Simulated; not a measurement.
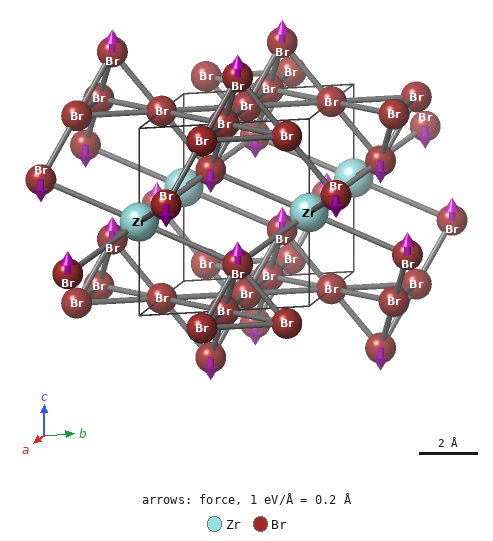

Starting geometry of crystalline ZrBr₅ (a generated structure, set up in P-3m1) (coarse preliminary run) with the computed forces as purple arrows. A ball-and-stick model of the cell of the calculation, seen slightly off an axis.

Theory: DFT PBE, scalar-relativistic, plane waves, PAW.

Input
```yaml
crystal:
  lattice:
    - [6.07651594, 0.0, 0.0]
    - [-3.03825797, 5.26241717, 0.0]
    - [0.0, 0.0, 6.59808861]
  atoms:
    - { symbol: Zr, position: [0.0, 0.0, 0.5] }
    - { symbol: Br, position: [0.5, 0.0, 0.0] }
    - { symbol: Br, position: [0.0, 0.5, 0.0] }
    - { symbol: Br, position: [0.5, 0.5, 0.0] }
    - { symbol: Br, position: [0.33333333, 0.66666667, 0.30208298] }
    - { symbol: Br, position: [0.66666667, 0.33333333, 0.69791702] }
basis:
  ecutwfc: 420
kpoints:
  mp_grid: { grid: [3, 3, 4] }
hamiltonian:
  xc: pbe
scf:
  occupations: { method: gaussian, width: 0.1 }
  lower_state_search: "off"
output:
  forces: true
  stress: true
  eigenvalues: true
relax:
  adjacent_minimum: "off"
  f_tol: 0.04
  max_steps: 70
  cell: { stress_tol: 0.4 }
```

Launched with:
```bash
dft run input.yaml --threads 1 --pin off --max-ram 2560MiB --backend cpu --events-out ev --progress --plain --runs-dir out
```

### What follows when this structure is relaxed?

It isn't relaxed: the largest force vector, on Br atoms, is 4.01 eV/Å. The atoms end up moving mostly along the starting forces (cosine between the two patterns 1.00). The largest moves relative to the cell, 1.41 Å, are those of Br5 and Br6. Br5 goes along +c. Zr stays in place. The volume changes by −9.9 %, with a = b 6.077 → 5.501 Å (−9.5 %), c 6.598 → 7.256 Å (+10.0 %). Among the contacts that change: Br2–Br5 2.655 → 3.939 Å, Br5–Br6 4.374 → 3.177 Å, Zr1–Br5 3.743 → 3.176 Å, Br2–Br3 3.038 → 2.751 Å. Near contacts open: Br2–Br5 (2.66 → 3.94 Å), Br2–Br6 (2.66 → 3.94 Å), Br3–Br5 (2.66 → 3.94 Å), Br3–Br6 (2.66 → 3.94 Å). The space group, which depends on the tolerance, stays P-3m1 (No. 164). After 7 accepted moves (8 points after the start) the energy has fallen by 1036 meV per atom. The largest force component goes from 4 to 0.011 eV/Å. Pressure: 4.42 GPa at the start and 0.00 GPa at the end. At 1 point the geometry stayed and the basis and grid were re-selected for the new cell (energy shift of 0.2 meV per atom at most each time). The run took 30 s on 1 thread of Intel(R) Xeon(R) Platinum 8488C (Sapphire Rapids) (shared host), peak memory 0.53 GiB.

Limits of the set-up: an odd number of electrons was run without spin polarisation, which fails if the electron would localise.
